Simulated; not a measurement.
# Run report: Ni, geometry relaxation (part 1 of 2)

- system: Ni (2 atoms in the cell)
- method: DFT, LDA, PAW with the program's default frozen-core files, scalar-relativistic, spin-polarised

The structure was built on a prototype by a generator; it need not be a known phase. Its volume is 0.62 times that of the source entry. It belongs to a series of runs on one base structure; here: beta_tin relaxed under pressure, PAW files. Figures and captions count atoms from 1; the log counts them from 0 in places.

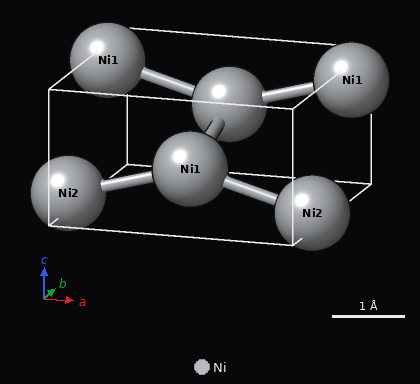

The input geometry (ball-and-stick view of the cell 2 times as large as that of the calculation, set on its symmetry axes, seen slightly off an axis; atoms are numbered from 1 in the order of the input). An atom can appear more than once, as a periodic image.

**Key numbers**

| quantity | value |
| --- | --- |
| outcome | converged |
| space group (tolerance 0.01 Å) | I4₁/amd (141) |
| electrons treated | 36 |
| free energy | −11539.1017 eV |
| Fermi energy | 33.727 eV |
| net moment of the cell | 0.00 μB |
| integrated absolute moment | 0.00 μB |
| pressure | 390.07 GPa |
| final volume | 12.86 Å³ |
| largest force (length of the vector) at the end | under 0.001 eV/Å |
| final cell | a = 2.742 Å, b = 2.742 Å, c = 2.742 Å, α = 97.34°, β = 97.34°, γ = 138.12° |
| hardware | 2 threads of Arm Neoverse V1, 24 GiB of memory available, shared host |
| wall time | 2.2 min (CPU time 4.3 min) |
| peak memory | 0.72 GiB |

**Remarks**

Warnings of the run: some starting moments were not kept. The cell was relaxed to the target pressure of the input; what is minimised is then the enthalpy E + pV.

**Input file**
```yaml
crystal:
  lattice:
    - [-1.782739203, 1.782739203, 0.9805065616]
    - [1.782739203, -1.782739203, 0.9805065616]
    - [1.782739203, 1.782739203, -0.9805065616]
  atoms:
    - { symbol: Ni, position: [-0.375, -0.125, -0.25], spin: 1.0 }
    - { symbol: Ni, position: [0.375, 0.125, 0.25], spin: 1.0 }
magnetization:
  spin_polarized: true
kpoints:
  mp_grid: { grid: [22, 22, 22] }
scf:
  occupations: { method: fermi_dirac, width: 0.05 }
hamiltonian:
  xc: lda
  pseudopotentials: { kind: paw }
output:
  forces: true
  stress: true
  eigenvalues: true
relax:
  f_tol: 0.005
  max_steps: 40
  cell: { p_target: 390.0, stress_tol: 0.195 }
```

Command:
```bash
dft run input.yaml --threads 2 --pin off --max-ram 7168MiB --backend cpu --events-out ev --progress --plain --runs-dir out
```

**Log**
```
Engine: dft, aarch64-unknown-linux-gnu
Pseudopotentials: kind: paw
Pseudopotential: Ni, paw, valence charge 18, recommended cutoff 420 eV (normal), Ni.paw
Functional definition: SPW92
  exchange = slater_x
  correlation = pw_c
Crystal: 2 atoms, lattice volume = 12.465 Å³
Basis set: ecut = 420 eV, 259 PW (Γ)
Bands: 23, of which v1, the nominal top of the filled ones, is band 18 counted from 1 (17 counted from 0)
Symmetry: 16 space group operations
Space group: I41/amd (ITA 141), of the structure as read, at distance tolerance 2.3e-5 Å
Magnetic group: BNS 141.551 (UNI 1211), of the structure as read, at distance tolerance 2.3e-5 Å
k-points: 834 of 10648
Non-local potential: Ni, projectors of the file, l = 0: 3, l = 1: 2, l = 2: 3, l = 3: 1
PAW form: soft (Blöchl's): semilocal exchange-correlation on the pseudo side does not see the compensation charge
PAW frozen core: Ni, regenerated for the run's functional, and the local potential with it (the file was generated under x = pbe(κ = 0.804, μ = 0.2195149727645171), c = pbe(β = 0.06672455060314922))
PAW one-centre angular grid: Ni, 590 points (default); XC on 64 Gauss nodes
Initial density: superposition of atomic densities (chi_scale 0.1, normalization cell)
Starting moments: Σ|m| = 2 μB on 2 of 2 sites
Initial wavefunctions: pseudopotential atomic-orbital guess
Functional: x = slater, c = lda
SCF iter   1: F=—  HF=-11522.730690 eV  |F-HF|=—  |Δ(HF+E_count)|=         —  Δρ=1.33e-1 (↑1.33e-1 ↓6.26e-2)  dr2=2.08e0  dr2_m=2.83e-1  M=1.286 μB ∫|m|=1.288 μB  β_m=0.30  ethr=3.10e-3  ⟨swp⟩=5.3  Hψ=156115  notcnv=0
Mixer restart at iter 1: flushing history
preconditioner: auto → none  [metal: Δε(μ)=0.001 eV  Ē_g=15.022 eV  σ=0.050 eV  W_gap=0.00  n_scr=4 (ndim 8)  ℏωp=47.0 eV  f_vac=0.000  D(μ)=1.91/eV (n_scr^D=36)  sad-step TF]
SCF iter   2: F=—  HF=-11527.470749 eV  |F-HF|=—  |Δ(HF+E_count)|=    4.74e0  Δρ=5.59e-2 (↑5.33e-2 ↓5.59e-2)  dr2=3.84e-2  dr2_m=2.95e-1  M=1.121 μB ∫|m|=1.125 μB  β_m=0.36  ethr=3.10e-3  ⟨swp⟩=2.5  Hψ=61758  notcnv=0  defer=491
SCF iter   3: F=—  HF=-11526.463711 eV  |F-HF|=—  |Δ(HF+E_count)|=         —  Δρ=1.72e-1 (↑1.72e-1 ↓1.29e-1)  dr2=1.96e-1  dr2_m=2.54e0  M=0.078 μB ∫|m|=0.091 μB  β_m=1.00  ethr=1.07e-4  ⟨swp⟩=3.1  Hψ=73880  notcnv=0  defer=493
Mixer restart at iter 3: flushing history
SCF iter   4: F=—  HF=-11538.542300 eV  |F-HF|=—  |Δ(HF+E_count)|=    1.21e1  Δρ=1.40e-1 (↑1.24e-1 ↓1.40e-1)  dr2=4.26e0  dr2_m=8.33e-3  M=0.020 μB ∫|m|=0.024 μB  β_m=0.36  ethr=1.39e-4  ⟨swp⟩=4.3  Hψ=106000  notcnv=0  defer=492
SCF iter   5: F=—  HF=-11537.620880 eV  |F-HF|=—  |Δ(HF+E_count)|=   9.21e-1  Δρ=3.16e-2 (↑3.16e-2 ↓1.93e-2)  dr2=1.17e-1  dr2_m=5.00e-3  M=0.012 μB ∫|m|=0.015 μB  β_m=0.33  ethr=1.39e-4  ⟨swp⟩=5.1  Hψ=126744  notcnv=0  defer=578
SCF iter   6: F=—  HF=-11537.775178 eV  |F-HF|=—  |Δ(HF+E_count)|=   1.54e-1  Δρ=1.96e-2 (↑1.10e-2 ↓1.96e-2)  dr2=6.29e-2  dr2_m=2.79e-3  M=0.011 μB ∫|m|=0.014 μB  β_m=0.58  ethr=1.39e-4  ⟨swp⟩=3.5  Hψ=96353  notcnv=0  defer=540
SCF iter   7: F=—  HF=-11538.036275 eV  |F-HF|=—  |Δ(HF+E_count)|=   2.61e-1  Δρ=6.66e-3 (↑3.31e-3 ↓6.66e-3)  dr2=6.39e-3  dr2_m=4.02e-4  M=0.004 μB ∫|m|=0.005 μB  β_m=0.79  ethr=1.39e-4  ⟨swp⟩=2.2  Hψ=54889  notcnv=0  defer=536
SCF iter   8: F=—  HF=-11538.067033 eV  |F-HF|=—  |Δ(HF+E_count)|=   3.08e-2  Δρ=1.63e-3 (↑8.18e-4 ↓1.63e-3)  dr2=3.93e-4  dr2_m=2.23e-5  M=0.001 μB ∫|m|=0.001 μB  β_m=0.89  ethr=1.77e-5  ⟨swp⟩=2.2  Hψ=59256  notcnv=0  defer=535
SCF iter   9: F=—  HF=-11538.068531 eV  |F-HF|=—  |Δ(HF+E_count)|=   1.50e-3  Δρ=1.53e-4 (↑6.76e-5 ↓1.53e-4)  dr2=2.86e-6  dr2_m=2.84e-7  M=0.000 μB ∫|m|=0.000 μB  β_m=0.88  ethr=1.09e-6  ⟨swp⟩=2.1  Hψ=56036  notcnv=0  defer=532
SCF iter  10: F=—  HF=-11538.068545 eV  |F-HF|=—  |Δ(HF+E_count)|=   1.40e-5  Δρ=1.12e-5 (↑1.12e-5 ↓8.68e-6)  dr2=1.75e-8  dr2_m=5.38e-10  M=-0.000 μB ∫|m|=0.000 μB  β_m=0.84  ethr=7.95e-9  ⟨swp⟩=2.8  Hψ=75208  notcnv=0  defer=532
SCF iter  11: F=—  HF=-11538.068545 eV  |F-HF|=—  |Δ(HF+E_count)|=   4.61e-8  Δρ=4.07e-6 (↑3.92e-6 ↓4.07e-6)  dr2=3.83e-9  dr2_m=2.36e-11  M=-0.000 μB ∫|m|=0.000 μB  β_m=0.92  ethr=4.87e-11  ⟨swp⟩=3.1  Hψ=79025  notcnv=5  defer=532
SCF iter  12: F=-11538.068545 eV  HF=-11538.068545 eV  |F-HF|=2.93e-10  |Δ(HF+E_count)|=   1.82e-8  Δρ=1.26e-6 (↑1.26e-6 ↓1.14e-6)  dr2=3.48e-10  dr2_m=5.42e-13  M=0.000 μB ∫|m|=0.000 μB  ethr=1.06e-11  ⟨swp⟩=5.6  Hψ=174975  notcnv=0
WARN: the starting moments were not kept: the SCF closed with an absolute magnetisation of 4.3e-7 μB, where they sum to 2 μB in size (2 sites). That is at most 0.1 of that sum. Measured as dr2_m measures the in/out step, that magnetisation stands 2.8e-13 eV from none, at or under the dr2_threshold of 1.0e-7 eV: it is no larger than a step whose dr2_m would equal this threshold. The system may hold no moment; this SCF shows only that its start led to no more than that. To try another start: raise the starting moments (crystal.atoms[].spin, magnetization.per_species, magnetization.initial_magnetization, or on a non-collinear deck that types none of these the spinor_matrix: blocks that start its atoms; where the total moment is fixed, keep their sum and leave initial_magnetization as it is; typed ones take the place of any that the run laid by itself, positive ones on a crystal's lanthanoids without a Hubbard term where scf.initial_density.shell_occupations: [] is typed) or, if the notice of its spin-set hold's release reads "site moments contracting" or "site moments show no strong build", lengthen the hold (scf.mixing.spin_hold: { on: { confirm: 4 } }). Each may lead to a state that holds a moment. A second SCF, from the converged charge density, with the starting moments and any scf.initial_density.shell_occupations laid on it anew, would have followed, and was not run: the deck does not ask for one (magnetization.retry_lost_moments is false, the default). To let it run, set magnetization.retry_lost_moments: true and run the deck again, where that key's refused combinations let it; where memory then withholds it, that run's warning says so.
SCF 1 converged in 12 iterations: F = -11538.068545 eV  dr2 = 3.48e-10
  greatest PAW one-centre occupation: 1.005 electrons in one spin orbital (limit 2), on the Ni atom at site 1 (counted from 0), in its partial waves of l = 1
relax step   1: F+E_penalty+E_count = -11538.06854509 eV  Δ(F+E_penalty+E_count) = +0.000e0 eV  max|allowed force component| = 8.327e-17 eV/Å  Δτ_max = 0.0000 Å  P = +443.455 GPa  Ω = 12.465 Å³  (12 SCF iters, dr2 threshold 1.00e-7 eV, accepted)
Crystal: 2 atoms, lattice volume = 12.886 Å³
Basis set: ecut = 420 eV, 263 PW (Γ)
Initial density: handed on by an earlier stage of this run
Starting moments: Σ|m| = 2 μB on 2 of 2 sites; this step starts from the density that it was given
Initial wavefunctions: those handed on with the density
iter 1 solved again at ethr=6.79e-6 eV; its pass at ethr=3.10e-3 eV (dr2=2.45e-3 eV) is discarded
SCF iter   1: F=—  HF=-11539.169383 eV  |F-HF|=—  |Δ(HF+E_count)|=         —  Δρ=6.21e-3 (↑4.23e-3 ↓6.21e-3)  dr2=2.28e-3  dr2_m=1.75e-3  M=-0.007 μB ∫|m|=0.007 μB  β_m=0.30  ethr=6.79e-6  ⟨swp⟩=2.1  Hψ=221876  notcnv=0
preconditioner: auto → none  [metal: Δε(μ)=0.000 eV  Ē_g=15.699 eV  σ=0.050 eV  W_gap=0.00  n_scr=4 (ndim 8)  ℏωp=46.3 eV  f_vac=0.000  D(μ)=1.63/eV (n_scr^D=16)]
SCF iter   2: F=—  HF=-11539.169020 eV  |F-HF|=—  |Δ(HF+E_count)|=   3.63e-4  Δρ=3.08e-3 (↑3.08e-3 ↓2.70e-3)  dr2=8.70e-5  dr2_m=9.00e-4  M=-0.006 μB ∫|m|=0.006 μB  β_m=0.37  ethr=6.34e-6  ⟨swp⟩=2.2  Hψ=68484  notcnv=0
SCF iter   3: F=—  HF=-11539.169390 eV  |F-HF|=—  |Δ(HF+E_count)|=   3.70e-4  Δρ=1.99e-3 (↑1.55e-3 ↓1.99e-3)  dr2=9.58e-5  dr2_m=2.97e-4  M=-0.004 μB ∫|m|=0.004 μB  β_m=0.49  ethr=2.42e-7  ⟨swp⟩=2.1  Hψ=67719  notcnv=0
SCF iter   4: F=—  HF=-11539.169643 eV  |F-HF|=—  |Δ(HF+E_count)|=   2.53e-4  Δρ=3.57e-4 (↑2.28e-4 ↓3.57e-4)  dr2=2.13e-5  dr2_m=1.57e-6  M=-0.001 μB ∫|m|=0.001 μB  β_m=0.70  ethr=2.42e-7  ⟨swp⟩=2.1  Hψ=67794  notcnv=0
SCF iter   5: F=—  HF=-11539.169638 eV  |F-HF|=—  |Δ(HF+E_count)|=   4.34e-6  Δρ=5.92e-5 (↑5.92e-5 ↓1.83e-5)  dr2=1.15e-7  dr2_m=1.60e-7  M=-0.000 μB ∫|m|=0.000 μB  β_m=0.85  ethr=5.56e-10  ⟨swp⟩=6.2  Hψ=218009  notcnv=0
iter 6 did not close the SCF: its close was put off for a magnetic moment that had not settled (scf_convergence_deferred on its scf_iter line)
SCF iter   6: F=-11539.169638 eV  HF=-11539.169638 eV  |F-HF|=2.23e-9  |Δ(HF+E_count)|=   2.54e-8  Δρ=3.11e-5 (↑3.11e-5 ↓1.41e-5)  dr2=2.01e-8  dr2_m=5.90e-8  M=-0.000 μB ∫|m|=0.000 μB  β_m=0.93  ethr=3.19e-10  ⟨swp⟩=5.2  Hψ=147910  notcnv=0
iter 7 did not close the SCF: its close was put off for a magnetic moment that had not settled (scf_convergence_deferred on its scf_iter line)
SCF iter   7: F=-11539.169638 eV  HF=-11539.169638 eV  |F-HF|=4.93e-10  |Δ(HF+E_count)|=   1.25e-8  Δρ=3.37e-6 (↑3.37e-6 ↓2.98e-6)  dr2=7.31e-10  dr2_m=4.28e-10  M=-0.000 μB ∫|m|=0.000 μB  β_m=0.94  ethr=5.58e-11  ⟨swp⟩=2.5  Hψ=128089  notcnv=0
SCF iter   8: F=-11539.169638 eV  HF=-11539.169638 eV  |F-HF|=1.22e-10  |Δ(HF+E_count)|=  1.20e-10  Δρ=1.25e-6 (↑1.01e-6 ↓1.25e-6)  dr2=1.26e-10  dr2_m=1.27e-11  M=0.000 μB ∫|m|=0.000 μB  ethr=2.03e-12  ⟨swp⟩=1.7  Hψ=113382  notcnv=0
the starting moments were not kept: the SCF closed with an absolute magnetisation of 1.9e-6 μB, where they sum to 2 μB in size (2 sites). That is at most 0.1 of that sum. Measured as dr2_m measures the in/out step, that magnetisation stands 2.6e-12 eV from none, at or under the dr2_threshold of 2.0e-7 eV: it is no larger than a step whose dr2_m would equal this threshold.
SCF 2 converged in 8 iterations: F = -11539.169638 eV  dr2 = 1.26e-10
  greatest PAW one-centre occupation: 1.004 electrons in one spin orbital (limit 2), on the Ni atom at site 1 (counted from 0), in its partial waves of l = 1
relax step   2: F+E_penalty+E_count = -11539.16963837 eV  Δ(F+E_penalty+E_count) = -1.101e0 eV  max|allowed force component| = 1.388e-17 eV/Å  Δτ_max = 0.0000 Å  P = +386.389 GPa  Ω = 12.886 Å³  energy of the carried Pulay correction = -1.975e-3 eV  (8 SCF iters, dr2 threshold 2.00e-7 eV, accepted)
Crystal: 2 atoms, lattice volume = 12.863 Å³
iter 1 solved again at ethr=3.26e-8 eV; its pass at ethr=3.10e-3 eV (dr2=1.17e-5 eV) is discarded
```
